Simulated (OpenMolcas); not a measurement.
# ROCCSD(T)/LANL2DZ (core potential) run of CH3BI (SMILES C[B]I)

What is the vertical ionisation energy of CH3BI at ROCCSD(T)/LANL2DZ (core potential)? 

The calculation is run with OpenMolcas 26.06.

4 further runs of the same task are left out: 2 that didn't finish, 2 set aside as unsound or not needed.

## 1. The molecule

The species is CH3BI (6 atoms), meant as a doublet with charge 0. As SMILES, `C[B]I`. Geometry: relaxed at PBE0-D4/def2-TZVP.

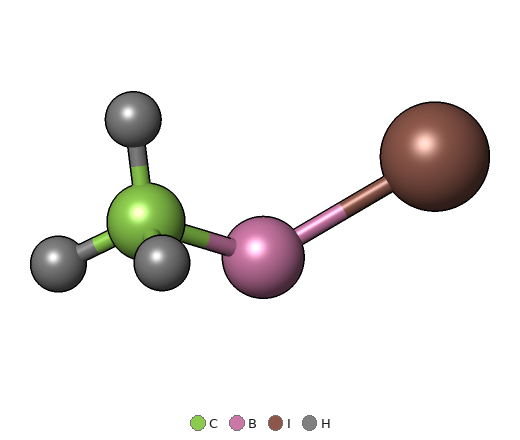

The structure, seen from a chosen angle (carbon green, boron pink, iodine brown, hydrogen grey).

## 2. A single-point energy at ROCCSD(T)/LANL2DZ (core potential)

Input file calc.inp:

```
* CH3BI CCSD(T)

&GATEWAY
 Coord
 6
 angstrom
 C       -0.352500       0.347900      -0.326400
 B        0.116300      -1.039600       0.152300
 I        1.780800      -1.479700       1.356800
 H       -1.008500       0.739900       0.464400
 H        0.460100       1.068800      -0.456500
 H       -0.954000       0.298800      -1.236900
 Basis = LANL2DZ
 Group = NoSym

&SEWARD

&SCF
 UHF
 Spin = 2
 PrOrbitals = 1 2

&RASSCF
 FileOrb = $Project.UnaOrb
 Spin = 2
 Nactel = 1 0 0
 Inactive = 10
 Ras2 = 1
 OutOrbitals = Canonical
 OrbListing = Few

&MOTRA
 JobIph
 Frozen = 2

&CCSDT
 CCT
 Triples = 3
 Iterations = 50
 Extrapolation = 5 4
```

Started as:

```bash
$ export MOLCAS_MEM=1860
$ pymolcas calc.inp > calc.log
```

Output (excerpt; [...] marks lines left out):

```text
--- Start Module: gateway ---
[...]
--- Stop Module: gateway /rc=_RC_ALL_IS_WELL_ ---
[...]
      Basis functions           32
[...]
       Convergence after  14 Iterations
[...]
::    Total SCF energy                                -75.4006055445
[...]
      Total spin, S                                     0.5023460537
[...]
      Number of active orbitals                  1
[...]
      Spin quantum number                      0.5
[...]
      Active orbitals                            1
[...]
      Number of CSFs                             1
[...]
      Number of root(s) required                 1
[...]
      Convergence after  7 iterations
[...]
      printout of CI-coefficients larger than  0.05 for root  1
      energy=     -75.399564
      conf/sym  1     Coeff  Weight
             1  u   1.00000 1.00000
      Natural orbitals and occupation numbers for root  1
      sym 1:   1.000000
      ************************************************************************************************************************
      *                                                    Final results                                                     *
[...]
::    RASSCF root number  1 Total energy:    -75.39956368
[...]
      Total electronic charge=   21.000000
      Total            charge=   -0.000000
[...]
      Dipole Moment (debye):
      Origin of the operator (angstrom)=    1.4485   -1.2615    1.1031
                   X= -1.1904E+00               Y=  1.5134E+00               Z= -8.9184E-01           Total=  2.1220E+00
      Quadrupole Moment (debye*angstrom):
[...]
--- Start Module: motra ---
[...]
      *** WARNING: Default frozen orbitals is overwritten by user input.
      *** Default values:   2
[...]
--- Stop Module: motra /rc=_RC_ALL_IS_WELL_ ---
--- Start Module: ccsdt ---
[...]
      Convergence after                    14  Iterations
      Total energy (diff) :     -75.56971007       0.00000007
[...]
 METHOD                       : CCSD+T(CCSD)+<T3(1)WT1>+<T3(1)UT2> = CCSD(T)
[...]
       CCSD     =       -75.5697100668720
[...]
--- Stop Module: ccsdt /rc=_RC_ALL_IS_WELL_ ---
[...]
```

Run time: 2.7 s. Hardware: 1 thread of Arm Neoverse V2, shared host; peak memory 0.37 GiB.

## 3. The singlet cation at the same level

Input file calc.inp:

```
&GATEWAY
  Coord
  6
  angstrom
  C       -0.352500       0.347900      -0.326400
  B        0.116300      -1.039600       0.152300
  I        1.780800      -1.479700       1.356800
  H       -1.008500       0.739900       0.464400
  H        0.460100       1.068800      -0.456500
  H       -0.954000       0.298800      -1.236900
  Basis
  LANL2DZ
  Group
  NoSym

&SEWARD

&SCF
  Charge
  1
  PrOrbitals
  1 2

&RASSCF
  FileOrb
  $Project.ScfOrb
  Spin
  1
  Nactel
  0 0 0
  Inactive
  10
  Ras2
  0
  OutOrbitals
  Canonical
  OrbListing
  Few

&MOTRA
  JobIph
  Frozen
  2

&CCSDT
  CCT
  Triples
  2
  Iterations
  50
  Extrapolation
  5 4
```

Started as:

```bash
$ export MOLCAS_MEM=1860
$ pymolcas calc.inp > calc.log
```

Output (excerpt; [...] marks lines left out):

```text
--- Start Module: gateway ---
[...]
--- Stop Module: gateway /rc=_RC_ALL_IS_WELL_ ---
[...]
      Basis functions           32
[...]
       Convergence after  17 Iterations
[...]
::    Total SCF energy                                -75.1145590023
[...]
      Total spin, S                                     0.0000000000
[...]
      Number of active orbitals                  0
[...]
      Spin quantum number                      0.0
[...]
      Active orbitals                            0
[...]
      Number of CSFs                             1
[...]
      Number of root(s) required                 1
[...]
      Convergence after  4 iterations
[...]
      Natural orbitals and occupation numbers for root  1
      ************************************************************************************************************************
      *                                                    Final results                                                     *
      ************************************************************************************************************************
[...]
::    RASSCF root number  1 Total energy:    -75.11455900
[...]
      Total electronic charge=   20.000000
      Total            charge=    1.000000
[...]
      Dipole Moment (debye):
      Origin of the operator (angstrom)=    1.4485   -1.2615    1.1031
                   X= -5.0316E+00               Y=  2.2415E+00               Z= -3.6046E+00           Total=  6.5829E+00
      Center of Charge (angstrom)
[...]
--- Start Module: motra ---
[...]
      *** WARNING: Default frozen orbitals is overwritten by user input.
      *** Default values:   2
[...]
--- Stop Module: motra /rc=_RC_ALL_IS_WELL_ ---
--- Start Module: ccsdt ---
[...]
      Convergence after                    18  Iterations
      Total energy (diff) :     -75.30179084       0.00000006
[...]
 METHOD                       : CCSD+T(CCSD)+<T3(1)WT1> = CCSD(T)
[...]
       CCSD     =       -75.3017908401801
[...]
--- Stop Module: ccsdt /rc=_RC_ALL_IS_WELL_ ---
[...]
```

Run time: 2.5 s. Hardware: 1 thread of Arm Neoverse V2, shared host; peak memory 0.37 GiB.

## 4. Results

Level: ROCCSD(T)/LANL2DZ (core potential), 2 core orbitals frozen.

| quantity | value |
| --- | --- |
| doublet CH3BI: total energy | -75.57388 Eh |
| doublet CH3BI: (T) correction | -4.17 mEh |
| singlet cation: total energy | -75.30907 Eh |
| singlet cation: HOMO energy (Hartree–Fock orbitals) | -16.51 eV |
| singlet cation: LUMO energy (Hartree–Fock orbitals) | -6.50 eV |
| singlet cation: HOMO–LUMO gap (Hartree–Fock orbitals) | 10.01 eV |
| singlet cation: correlation energy (2 core orbitals frozen) | -194.5 mEh |
| singlet cation: (T) correction | -7.28 mEh |
| vertical ionisation energy (to the singlet cation) | 7.206 eV |

**Reading.** The vertical ionisation energy comes to 7.21 eV (166 kcal/mol). Only the singlet of the ionised species was computed; a triplet could lie lower. The triples (singlet cation) make up 3.7 % of the correlation energy.
